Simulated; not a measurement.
# C_i (4-fold void) (−3) in a 54-atom cell of SiC (F-43m)

Aim: the structure, spin and electronic states of C_i (4-fold void) in SiC (F-43m) with charge −3. The model is a cell of 54 host atoms with 1 C put in.

Program: an electronic-structure code. Level of theory: plane-wave PAW DFT, r2SCAN; relaxation and single points of a defect supercell at fixed charge in a uniform background. Results are calculated unless marked as measured.

## Step 1: The starting structure

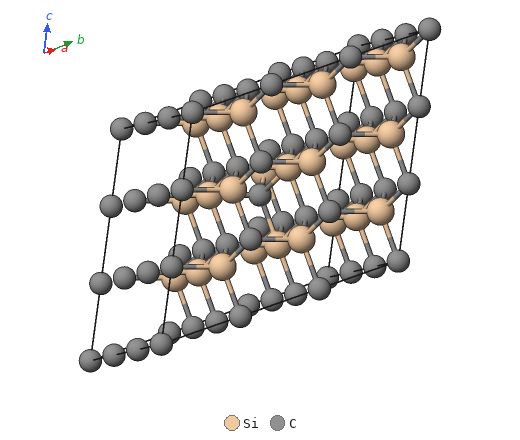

The starting structure, seen slightly off an axis (silicon light orange, carbon grey). Bonds to atoms that aren't drawn are left out. Some periodic images of atoms are drawn too.

The cell holds 55 atoms: 27 Si and 28 C. Its edges and angles: a = 9.242 Å, b = 9.242 Å, c = 9.242 Å, α = 60.0°, β = 60.0°, γ = 60.0°. It derives from SiC (space group F-43m). Nearest the centre at fractional (0.250, 0.917, 0.250): C55 at 0.00 Å, Si21 at 1.89 Å, Si3 at 1.89 Å, Si19 at 1.89 Å, Si33 at 1.89 Å, C4 at 2.18 Å, C20 at 2.18 Å, C2 at 2.18 Å. The cell carries charge −3.

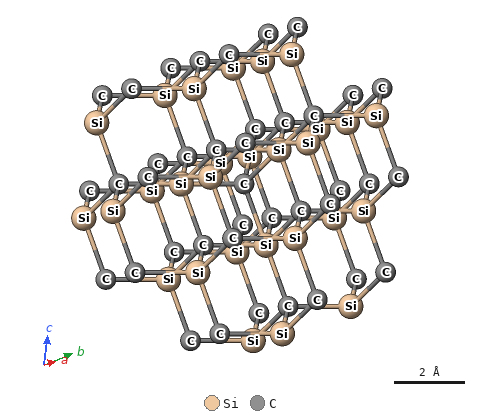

The atoms within 5 Å of the centre.

The host's dielectric constants go in as inputs: 7.06 for the electrons alone, 10.43 with the ions, computed on the host (DFPT, PBEsol, on the r2SCAN cell), and a cell off the functional's own equilibrium shifts the ionic part.

The cell's shortest repeat is 9.2 Å.

Spin is on, and the cell's moment is fixed at 1 μB.

## Step 2: Relaxation, r2SCAN

Each atom starts 0.05 Å or so off its site in a random direction: a symmetric start keeps its symmetry, and would miss off-centre moves and Jahn–Teller distortions. Forces are taken on a 2×2×2 shifted mesh. The cell holds 3 electrons more than the neutral one, with a uniform background that keeps it neutral on the whole. The electron count is odd, so at least one spin is unpaired; this run locks the moment at 1 μB.

qm3_M1.relax/input.yaml

```yaml
crystal:
  lattice:
    - [0.0, 6.53488873, 6.53488873]
    - [6.53488873, 0.0, 6.53488873]
    - [6.53488873, 6.53488873, 0.0]
  atoms:
    - { symbol: Si, position: [0.0, 0.0, 0.0] }
    - { symbol: C, position: [0.08333333, 0.08333333, 0.08333333] }
    - { symbol: Si, position: [0.0, 0.0, 0.33333333] }
    - { symbol: C, position: [0.08333333, 0.08333333, 0.41666667] }
    - { symbol: Si, position: [0.0, 0.0, 0.66666667] }
    - { symbol: C, position: [0.08333333, 0.08333333, 0.75] }
    - { symbol: Si, position: [0.0, 0.33333333, 0.0] }
    - { symbol: C, position: [0.08333333, 0.41666667, 0.08333333] }
    - { symbol: Si, position: [0.0, 0.33333333, 0.33333333] }
    - { symbol: C, position: [0.08333333, 0.41666667, 0.41666667] }
    - { symbol: Si, position: [0.0, 0.33333333, 0.66666667] }
    - { symbol: C, position: [0.08333333, 0.41666667, 0.75] }
    - { symbol: Si, position: [0.0, 0.66666667, 0.0] }
    - { symbol: C, position: [0.08333333, 0.75, 0.08333333] }
    - { symbol: Si, position: [0.0, 0.66666667, 0.33333333] }
    - { symbol: C, position: [0.08333333, 0.75, 0.41666667] }
    - { symbol: Si, position: [0.0, 0.66666667, 0.66666667] }
    - { symbol: C, position: [0.08333333, 0.75, 0.75] }
    - { symbol: Si, position: [0.33333333, 0.0, 0.0] }
    - { symbol: C, position: [0.41666667, 0.08333333, 0.08333333] }
    - { symbol: Si, position: [0.33333333, 0.0, 0.33333333] }
    - { symbol: C, position: [0.41666667, 0.08333333, 0.41666667] }
    - { symbol: Si, position: [0.33333333, 0.0, 0.66666667] }
    - { symbol: C, position: [0.41666667, 0.08333333, 0.75] }
    - { symbol: Si, position: [0.33333333, 0.33333333, 0.0] }
    - { symbol: C, position: [0.41666667, 0.41666667, 0.08333333] }
    - { symbol: Si, position: [0.33333333, 0.33333333, 0.33333333] }
    - { symbol: C, position: [0.41666667, 0.41666667, 0.41666667] }
    - { symbol: Si, position: [0.33333333, 0.33333333, 0.66666667] }
    - { symbol: C, position: [0.41666667, 0.41666667, 0.75] }
    - { symbol: Si, position: [0.33333333, 0.66666667, 0.0] }
    - { symbol: C, position: [0.41666667, 0.75, 0.08333333] }
    - { symbol: Si, position: [0.33333333, 0.66666667, 0.33333333] }
    - { symbol: C, position: [0.41666667, 0.75, 0.41666667] }
    - { symbol: Si, position: [0.33333333, 0.66666667, 0.66666667] }
    - { symbol: C, position: [0.41666667, 0.75, 0.75] }
    - { symbol: Si, position: [0.66666667, 0.0, 0.0] }
    - { symbol: C, position: [0.75, 0.08333333, 0.08333333] }
    - { symbol: Si, position: [0.66666667, 0.0, 0.33333333] }
    - { symbol: C, position: [0.75, 0.08333333, 0.41666667] }
    - { symbol: Si, position: [0.66666667, 0.0, 0.66666667] }
    - { symbol: C, position: [0.75, 0.08333333, 0.75] }
    - { symbol: Si, position: [0.66666667, 0.33333333, 0.0] }
    - { symbol: C, position: [0.75, 0.41666667, 0.08333333] }
    - { symbol: Si, position: [0.66666667, 0.33333333, 0.33333333] }
    - { symbol: C, position: [0.75, 0.41666667, 0.41666667] }
    - { symbol: Si, position: [0.66666667, 0.33333333, 0.66666667] }
    - { symbol: C, position: [0.75, 0.41666667, 0.75] }
    - { symbol: Si, position: [0.66666667, 0.66666667, 0.0] }
    - { symbol: C, position: [0.75, 0.75, 0.08333333] }
    - { symbol: Si, position: [0.66666667, 0.66666667, 0.33333333] }
    - { symbol: C, position: [0.75, 0.75, 0.41666667] }
    - { symbol: Si, position: [0.66666667, 0.66666667, 0.66666667] }
    - { symbol: C, position: [0.75, 0.75, 0.75] }
    - { symbol: C, position: [0.25, 0.916667, 0.25] }
  host:
    repeats: [3, 3, 3]
    atoms:
      - { symbol: Si, position: [0.0, 0.0, 0.0] }
      - { symbol: C, position: [0.25, 0.25, 0.25] }
total_charge: -3
basis:
  ecutwfc: 500
  xc_grid: 2
hamiltonian:
  xc: r2scan
  pseudopotentials: { kind: paw, paw: { folder: soft_1 } }
kpoints:
  mp_grid: { grid: [2, 2, 2], shift: [0.5, 0.5, 0.5] }
magnetization:
  spin_polarized: true
  initial_magnetization: 1
  spin_locking: { lock_magnetization: hard }
scf:
  occupations: { method: fixed }
  max_iter: 100
output:
  forces: true
  charged_corrections:
    epsilon: 7.06
    static_epsilon: 10.43
    defect_position: [0.25, 0.916667, 0.25]
relax:
  f_tol: 0.02
  max_steps: 80
  random_displacement: { amplitude: 0.05, seed: 3594 }
checkpoint:
  write: "../qm3_M1.relax.run"
  compress: false
  write_wavefunctions: true
  write_every: 100000
```

Command:

```bash
> dft run input.yaml --threads 4 --pin off --max-ram 7536MiB --backend cpu --events-out ev --progress --plain --runs-dir out
```

Numbers of over 12 decimals in the logs are rounded to 6 here.

The log of the run:

```text
[... repeated set-up lines and file paths are left out, and long positions are rounded to six places ...]
Warning: This run holds its total moment fixed (magnetization.spin_locking.lock_magnetization: hard) and mixes its density by anderson or broyden (scf.mixing.algorithm, typed or taken by auto). [...]
Engine: dft, aarch64-unknown-linux-gnu
Pseudopotentials: kind: paw
Pseudopotential: Si, paw, valence charge 4, recommended cutoff 500 eV (meta_gga), soft_1/Si.paw
Pseudopotential: C, paw, valence charge 4, recommended cutoff 500 eV (meta_gga), soft_1/C.paw
Functional definition: r2SCAN
  parameter k0 = 0.174
  parameter k1 = 0.065
  parameter a1 = 4.9479
  exchange = r2scan_x(k0 = k0, k1 = k1, a1 = a1)
  correlation = r2scan_c
Crystal: 55 atoms, lattice volume = 558.142 Å³
Basis set: ecut = 500 eV, 14163 PW (Γ), exchange–correlation on 144×144×144 points (8 copies of the dense FFT grid, shifted against one another)
Bands: 167, of which v1, the nominal top of the filled ones, is band 112 counted from 1 (111 counted from 0)
Symmetry: 1 space group operations
k-points: 4 of 8 (time reversal used)
Non-local potential: Si, projectors of the file, l = 0: 2, l = 1: 2, l = 2: 1
Non-local potential: C, projectors of the file, l = 0: 2, l = 1: 2, l = 2: 1
PAW form: soft (Blöchl's): semilocal exchange-correlation on the pseudo side does not see the compensation charge
PAW frozen core: Si, regenerated for the run's functional (the file was generated under x = pbe(κ = 0.804, μ = 0.219515), c = pbe(β = 0.066725))
PAW frozen core: C, regenerated for the run's functional (the file was generated under x = pbe(κ = 0.804, μ = 0.219515), c = pbe(β = 0.066725))
PAW one-centre angular grid: Si, 302 points (default); XC on 160 Gauss nodes
PAW one-centre angular grid: C, 302 points (default); XC on 219 of its mesh's 2255 points in the sphere
Initial density: superposition of atomic densities (chi_scale 0.1, normalization cell)
Starting moments: Σ|m| = 1 μB on 55 of 55 sites
Initial wavefunctions: pseudopotential atomic-orbital guess
Functional: x = r2scan, c = r2scan; τ floored in thin density (d = 2e-4 eV/Å³)
SCF iter   1: F=—  HF=-24303.487646 eV  |F-HF|=—  |Δ(HF+E_count)|=         —  Δρ=7.23e-2 (↑7.23e-2 ↓7.03e-2)  dr2=1.51e2  dr2_τ=3.98e0  dr2_m=1.07e-1  M=1.000 μB ∫|m|=1.001 μB  β_m=1.20  ethr=3.10e-3  ⟨swp⟩=5.0  Hψ=4686  notcnv=0  defer=416
preconditioner: auto → Resta (q_TF=auto, 2.341 Å⁻¹)  ε∞=4.0  [insulator: Δε(μ)=0.014 eV  Ē_g=13.647 eV  n_scr=112 (ndim 8)  ℏωp=23.5 eV  f_vac=0.000  ε∞_Penn≈4.0]
spin=Collinear: Resta preconditioning applied to the charge; magnetization (m = ρ↑ − ρ↓) channel mixes plain (no charge-response kernel on spin).
SCF iter   2: F=—  HF=-24276.442130 eV  |F-HF|=—  |Δ(HF+E_count)|=    2.70e1  Δρ=4.02e-2 (↑4.00e-2 ↓4.02e-2)  dr2=4.20e1  dr2_τ=2.72e-1  dr2_m=1.40e-2  M=1.000 μB ∫|m|=1.279 μB  β_m=1.20  ethr=3.10e-3  ⟨swp⟩=3.5  Hψ=2373  notcnv=0  defer=416  κ⁻¹=1.0e0(r=1)
SCF iter   3: F=—  HF=-24269.469621 eV  |F-HF|=—  |Δ(HF+E_count)|=    6.97e0  Δρ=1.87e-2 (↑1.87e-2 ↓1.85e-2)  dr2=6.80e0  dr2_τ=4.74e-2  dr2_m=2.97e-3  M=1.000 μB ∫|m|=1.486 μB  β_m=1.20  ethr=3.10e-3  ⟨swp⟩=3.0  Hψ=2319  notcnv=0  defer=425  κ⁻¹=1.1e-1(r=2)
SCF iter   4: F=—  HF=-24269.414107 eV  |F-HF|=—  |Δ(HF+E_count)|=   5.55e-2  Δρ=1.01e-2 (↑1.01e-2 ↓1.01e-2)  dr2=1.30e0  dr2_τ=7.64e-3  dr2_m=4.20e-4  M=1.000 μB ∫|m|=1.507 μB  β_m=1.20  ethr=3.05e-3  ⟨swp⟩=3.0  Hψ=1849  notcnv=0  defer=423  κ⁻¹=7.3e-3(r=3)
SCF iter   5: F=—  HF=-24269.576634 eV  |F-HF|=—  |Δ(HF+E_count)|=   1.63e-1  Δρ=5.56e-3 (↑5.56e-3 ↓5.56e-3)  dr2=3.91e-1  dr2_τ=2.90e-3  dr2_m=2.61e-4  M=1.000 μB ∫|m|=1.469 μB  β_m=1.20  ethr=5.84e-4  ⟨swp⟩=2.0  Hψ=1417  notcnv=0  defer=427  κ⁻¹=2.9e-3(r=4)
SCF iter   6: F=—  HF=-24269.647546 eV  |F-HF|=—  |Δ(HF+E_count)|=   7.09e-2  Δρ=8.46e-4 (↑8.04e-4 ↓8.46e-4)  dr2=1.04e-2  dr2_τ=1.26e-4  dr2_m=1.09e-4  M=1.000 μB ∫|m|=1.447 μB  β_m=1.20  ethr=1.75e-4  ⟨swp⟩=3.0  Hψ=1845  notcnv=0  defer=427  κ⁻¹=1.2e-4(r=5)
SCF iter   7: F=—  HF=-24269.649573 eV  |F-HF|=—  |Δ(HF+E_count)|=   2.03e-3  Δρ=5.38e-4 (↑5.37e-4 ↓5.38e-4)  dr2=3.95e-3  dr2_τ=2.91e-5  dr2_m=2.65e-5  M=1.000 μB ∫|m|=1.466 μB  β_m=1.20  ethr=4.66e-6  ⟨swp⟩=2.4  Hψ=1739  notcnv=0  defer=428  κ⁻¹=1.5e-5(r=6)
SCF iter   8: F=—  HF=-24269.650424 eV  |F-HF|=—  |Δ(HF+E_count)|=   8.51e-4  Δρ=2.10e-4 (↑2.02e-4 ↓2.10e-4)  dr2=4.58e-4  dr2_τ=6.36e-6  dr2_m=2.30e-5  M=1.000 μB ∫|m|=1.487 μB  β_m=1.20  ethr=1.77e-6  ⟨swp⟩=2.1  Hψ=1995  notcnv=0  defer=428  κ⁻¹=1.8e-6(r=7)
SCF iter   9: F=—  HF=-24269.650731 eV  |F-HF|=—  |Δ(HF+E_count)|=   3.07e-4  Δρ=9.76e-5 (↑8.57e-5 ↓9.76e-5)  dr2=1.16e-4  dr2_τ=9.70e-7  dr2_m=4.49e-6  M=1.000 μB ∫|m|=1.483 μB  β_m=1.20  ethr=2.05e-7  ⟨swp⟩=2.1  Hψ=1883  notcnv=0  defer=428  κ⁻¹=1.1e-6(r=8)
SCF iter  10: F=—  HF=-24269.650811 eV  |F-HF|=—  |Δ(HF+E_count)|=   8.05e-5  Δρ=4.78e-5 (↑3.31e-5 ↓4.78e-5)  dr2=2.05e-5  dr2_τ=1.65e-7  dr2_m=1.97e-6  M=1.000 μB ∫|m|=1.482 μB  β_m=1.20  ethr=5.18e-8  ⟨swp⟩=3.0  Hψ=1889  notcnv=0  defer=428  κ⁻¹=3.4e-7(r=8)
SCF iter  11: F=—  HF=-24269.650827 eV  |F-HF|=—  |Δ(HF+E_count)|=   1.59e-5  Δρ=3.61e-5 (↑2.20e-5 ↓3.61e-5)  dr2=1.05e-5  dr2_τ=4.86e-8  dr2_m=8.52e-7  M=1.000 μB ∫|m|=1.484 μB  β_m=1.20  ethr=4.48e-9  ⟨swp⟩=5.0  Hψ=3846  notcnv=0  κ⁻¹=4.5e-7(r=8)
SCF iter  12: F=—  HF=-24269.650840 eV  |F-HF|=—  |Δ(HF+E_count)|=   1.31e-5  Δρ=2.51e-5 (↑1.54e-5 ↓2.51e-5)  dr2=4.91e-6  dr2_τ=2.33e-8  dr2_m=4.23e-7  M=1.000 μB ∫|m|=1.486 μB  β_m=1.20  ethr=4.48e-9  ⟨swp⟩=5.0  Hψ=3848  notcnv=0  κ⁻¹=9.4e-7(r=8)
SCF iter  13: F=—  HF=-24269.650850 eV  |F-HF|=—  |Δ(HF+E_count)|=   1.01e-5  Δρ=1.49e-5 (↑9.83e-6 ↓1.49e-5)  dr2=1.91e-6  dr2_τ=8.37e-9  dr2_m=1.41e-7  M=1.000 μB ∫|m|=1.488 μB  β_m=1.20  ethr=2.20e-9  ⟨swp⟩=5.0  Hψ=3856  notcnv=0  κ⁻¹=4.6e-7(r=8)
SCF iter  14: F=-24269.650854 eV  HF=-24269.650854 eV  |F-HF|=1.52e-8  |Δ(HF+E_count)|=   3.78e-6  Δρ=6.98e-6 (↑5.46e-6 ↓6.98e-6)  dr2=4.85e-7  dr2_τ=2.82e-9  dr2_m=2.74e-8  M=1.000 μB ∫|m|=1.489 μB  ethr=8.56e-10  ⟨swp⟩=5.0  Hψ=3846  notcnv=0
SCF 1 converged in 14 iterations: F = -24269.650854 eV  dr2 = 4.85e-7
  greatest PAW one-centre occupation: 0.776 electrons in one spin orbital (limit 2), on the C atom at site 54 (counted from 0), in its partial waves of l = 0
relax step   1: F+E_penalty+E_count = -24269.65085424 eV  Δ(F+E_penalty+E_count) = +0.000e0 eV  max|allowed force component| = 3.780e0 eV/Å  Δτ_max = 0.0000 Å  (14 SCF iters, dr2 threshold 1.00e-5 eV, accepted)
[... the SCF cycles and remarks between the steps are left out from here to the last step ...]
[...]
relax step  20: F+E_penalty+E_count = -24275.00249193 eV  Δ(F+E_penalty+E_count) = -8.638e-3 eV  max|allowed force component| = 1.120e-1 eV/Å  Δτ_max = 0.0732 Å  (11 SCF iters, accepted)
relax step  21: F+E_penalty+E_count = -24275.00503626 eV  Δ(F+E_penalty+E_count) = -2.544e-3 eV  max|allowed force component| = 4.285e-2 eV/Å  Δτ_max = 0.0135 Å  (7 SCF iters, dr2 threshold 2.92e-6 eV, accepted)
SCF iter   1: F=—  HF=-24275.005550 eV  |F-HF|=—  |Δ(HF+E_count)|=         —  Δρ=8.63e-5 (↑8.59e-5 ↓8.63e-5)  dr2=1.79e-4  dr2_τ=2.92e-5  dr2_m=1.25e-6  M=1.000 μB ∫|m|=1.155 μB  β_m=1.20  ethr=7.41e-7  ⟨swp⟩=5.0  Hψ=2689  notcnv=0  defer=428
SCF iter   2: F=—  HF=-24275.005551 eV  |F-HF|=—  |Δ(HF+E_count)|=   1.51e-6  Δρ=6.23e-5 (↑6.17e-5 ↓6.23e-5)  dr2=9.03e-5  dr2_τ=1.23e-7  dr2_m=2.91e-8  M=1.000 μB ∫|m|=1.155 μB  β_m=1.20  ethr=8.02e-8  ⟨swp⟩=2.1  Hψ=1825  notcnv=0  defer=428  κ⁻¹=1.0e0(r=1)
SCF iter   3: F=—  HF=-24275.005307 eV  |F-HF|=—  |Δ(HF+E_count)|=   2.45e-4  Δρ=2.83e-5 (↑2.83e-5 ↓2.80e-5)  dr2=1.67e-5  dr2_τ=4.76e-8  dr2_m=1.43e-8  M=1.000 μB ∫|m|=1.155 μB  β_m=1.20  ethr=4.05e-8  ⟨swp⟩=2.4  Hψ=1600  notcnv=0  defer=399  κ⁻¹=2.4e-1(r=2)
SCF iter   4: F=—  HF=-24275.005305 eV  |F-HF|=—  |Δ(HF+E_count)|=   1.47e-6  Δρ=1.04e-5 (↑1.04e-5 ↓1.02e-5)  dr2=2.29e-6  dr2_τ=7.80e-9  dr2_m=2.58e-9  M=1.000 μB ∫|m|=1.155 μB  β_m=1.20  ethr=7.48e-9  ⟨swp⟩=2.2  Hψ=1660  notcnv=0  defer=399  κ⁻¹=7.6e-3(r=3)
SCF iter   5: F=—  HF=-24275.005305 eV  |F-HF|=—  |Δ(HF+E_count)|=   1.89e-7  Δρ=3.88e-6 (↑3.62e-6 ↓3.88e-6)  dr2=2.29e-7  dr2_τ=1.16e-9  dr2_m=3.62e-9  M=1.000 μB ∫|m|=1.155 μB  β_m=1.20  ethr=1.03e-9  ⟨swp⟩=2.1  Hψ=1637  notcnv=0  defer=399  κ⁻¹=1.1e-3(r=4)
SCF iter   6: F=-24275.005305 eV  HF=-24275.005305 eV  |F-HF|=8.04e-9  |Δ(HF+E_count)|=   7.12e-8  Δρ=2.06e-6 (↑2.06e-6 ↓2.03e-6)  dr2=7.14e-8  dr2_τ=3.45e-10  dr2_m=3.85e-10  M=1.000 μB ∫|m|=1.155 μB  ethr=4.48e-11  ⟨swp⟩=4.0  Hψ=3828  notcnv=0
SCF 22 converged in 6 iterations: F = -24275.005305 eV  dr2 = 7.14e-8
relax step  22: F+E_penalty+E_count = -24275.00530545 eV  Δ(F+E_penalty+E_count) = -2.692e-4 eV  max|allowed force component| = 1.135e-2 eV/Å  Δτ_max = 0.0023 Å  (6 SCF iters, accepted)
NSCF: frozen V_eff on 4 k-points
the band table was solved once a step of the walk had ended and its energy, with any forces and stress, was formed, with the checks that follow a solve (7674 applications of the Hamiltonian). They found nothing against the state; [...]
iter 1 solved again at ethr=3.20e-11 eV; its pass at ethr=3.10e-3 eV (dr2=7.14e-8 eV) is discarded
SCF iter   1: F=—  HF=-24275.005305 eV  |F-HF|=—  |Δ(HF+E_count)|=         —  Δρ=2.06e-6 (↑2.06e-6 ↓2.03e-6)  dr2=7.14e-8  dr2_τ=3.44e-10  dr2_m=3.86e-10  M=1.000 μB ∫|m|=1.155 μB  β_m=1.20  ethr=3.20e-11  ⟨swp⟩=1.0  Hψ=3736  notcnv=0
SCF iter   2: F=-24275.005305 eV  HF=-24275.005305 eV  |F-HF|=8.96e-9  |Δ(HF+E_count)|=   7.45e-9  Δρ=1.50e-6 (↑1.49e-6 ↓1.50e-6)  dr2=3.74e-8  dr2_τ=1.66e-10  dr2_m=1.70e-11  M=1.000 μB ∫|m|=1.155 μB  ethr=3.20e-11  ⟨swp⟩=3.0  Hψ=2917  notcnv=0
SCF 23 converged in 2 iterations: F = -24275.005305 eV  dr2 = 3.74e-8
NSCF: frozen V_eff on 4 k-points
the band table was solved once a step of the walk had ended and its energy, with any forces and stress, was formed, with the checks that follow a solve (4974 applications of the Hamiltonian). They found nothing against the state; [...]
SCF converged after 2 iterations
Stability not checked: this state was not tested for a lower state beside it, because the mixer in use, unlike msr1, does not test its closes by its own steps (another_mixer; see scf.mixing.algorithm and scf.lower_state_search)
Magnetization: 1.0000 μB (112.0000 up, 111.0000 down)
Absolute magnetization: 1.1574 μB (∫|ρ↑−ρ↓|, with the PAW one-centre terms)
Spin contamination: 0.0125 ħ² per cell (⟨S²⟩ above its minimum at these occupations)
Per-site moments (μB) at R_I (Å): [(-4.312805061341579e-5, 0.768401), (0.00602719, 0.764294), (-0.00135431, 0.745958), [... 52 left out ...]
Free energy (F): -24275.005305 eV
Harris-Foulkes:  -24275.005305 eV  (|F-HF|=8.96e-9)
Internal energy: -24275.005305 eV  (E = F + TS)
E sigma→0 (E₀):  -24275.005305 eV
Fermi energy:    12.120485 (↑ 12.101023, ↓ 12.120485) eV
--- Per-component energies (eV) ---
  E_band       = 746.715705
  E_kinetic    = 3780.655343
  E_local      = -2689.285273  (includes V_loc(G=0)·N_el)
  E_nonlocal   = 1226.672320
  E_hartree    = 921.007611
  E_xc         = -2825.569066
  E_vxc        = -3302.717422  (∫ρ·V_xc dr)
  E_paw        = -16843.838474  (= ΣΔE_a)
  E_vpaw       = -265.623155  (= ΣTr[D̂ρ^β])
  E_aug_tail   = 0.000397  (compensation charges beyond the density's cutoff)
  E_vtau       = 154.998008  (kinetic-family band-sum trace: ∫τ·v_τ [+ j·A + Jᵃ·Aᵃ] dr)
  E_ewald      = -7841.890801
  E_core_change = -2.757362  (= ΣΔE_core)
  E_smearing   = -0.000000  (= −TS)
  E_closure    = 0.000000  (closes the sum)
  E_deformation_potential = -54.892402  (in the stress; not in F)
  Σ components = -24275.005305   (vs F -24275.005305, Δ=0.00e0)
--- Forces (eV/Å), atoms counted from 1 ---
  atom   1  Si     0.00237203     0.00616026     0.00222154
  atom   2  C     -0.00265996    -0.00400065     0.00472636
  atom   3  Si     0.00110024    -0.00090634     0.00229795
  atom   4  C      0.00023712     0.00363900    -0.00059425
  [... 11 atoms left out ...]
  atom  16  C     -0.00210261     0.00585185     0.01138680
  [... 2 atoms left out ...]
  atom  19  Si     0.00248892    -0.00416085    -0.00246444
  atom  20  C     -0.00352561    -0.00007257    -0.00082776
  atom  21  Si     0.00321202    -0.00486769     0.00001816
  [... 11 atoms left out ...]
  atom  33  Si     0.00452145    -0.00666411    -0.00584364
  atom  34  C     -0.00146856    -0.00106913    -0.00443064
  [... 20 atoms left out ...]
  atom  55  C     -0.00599996     0.00414670    -0.00771361
  max |Σ_I F_I| component: 2.00e-3 eV/Å
--- Charged-cell corrections in eV (Makov–Payne, q = -3.000 e, ε = 10.430) ---
  F (periodic)     = -24275.005305  (uncorrected; the corrections below are reported, never added to it)
  E_corr1          = +2.179406  (monopole, q²α_M/2εL)
  F Makov-Payne    = -24272.825900  (F + E_corr1; no measured alignment; for a localised charge, not one spread in a band: unchecked)
  no potential alignment in this run, which stands beside a crystal: run the host's input off dft write-host-input, and read the two finished runs by dft place-levels (neither reads a slab, a wire or a sheet, whose cell leaves a vacuum)
--- Band table (eV; the first three rows and the last of 8) ---
  k-point 0 ↑: bands = ["-6.9435", "-6.0595", "-5.4781", "-4.9824", [... 159 left out ...] "18.4741", "18.5357", "18.6585", "18.6969"]
  k-point 1 ↑: bands = ["-6.7065", "-6.1781", "-5.8026", "-5.4971", [... 159 left out ...] "18.2718", "18.3074", "18.3491", "18.4361"]
  [... further k-points left out ...]
--- Relaxed structure (22 steps of the walk, 19 accepted, 0 SCFs on fresh bases) ---
  F+E_penalty+E_count = -24275.00530545 eV   max|allowed force component| = 1.135e-2 eV/Å
  atoms:
    - { symbol: Si, position: [0.000753, 0.002414, -0.000772] }
    - { symbol: C, position: [0.081454, 0.089587, 0.078160] }
    - { symbol: Si, position: [0.001336, 0.004955, 0.330885] }
    - { symbol: C, position: [0.081186, 0.091305, 0.417638] }
    [... 11 atoms left out ...]
    - { symbol: C, position: [0.018800, 0.764144, 0.440132] }
    [... 2 atoms left out ...]
    - { symbol: Si, position: [0.332408, -0.001316, 0.001459] }
    - { symbol: C, position: [0.416867, 0.082802, 0.083772] }
    - { symbol: Si, position: [0.332376, -0.001787, 0.334949] }
    [... 11 atoms left out ...]
    - { symbol: Si, position: [0.391925, 0.654646, 0.310790] }
    - { symbol: C, position: [0.436533, 0.749626, 0.416104] }
    [... 20 atoms left out ...]
    - { symbol: C, position: [0.182452, 0.796664, 0.347702] }
```

Wall time 23 min (4 threads of Arm Neoverse V1, shared host); peak memory 3.3 GiB.

(Continued in part 2 of 2.)

[Logs are printed without paths, hosts, clocks, repeated set-up lines and the standing remarks that a program may print on its own settings, such as how far it seeks lower states.]

[Hosts, paths, dates, database ids (printed as entryN), source tags and the programs' standing remarks are cut or masked in the printed files.]

[A defect's name tells the site on which it was built; relaxed atoms can leave that site.]

[For some hosts the program warned that the k-mesh of the response run may be too coarse for force constants and the static dielectric constant; such warnings are not shown here.]
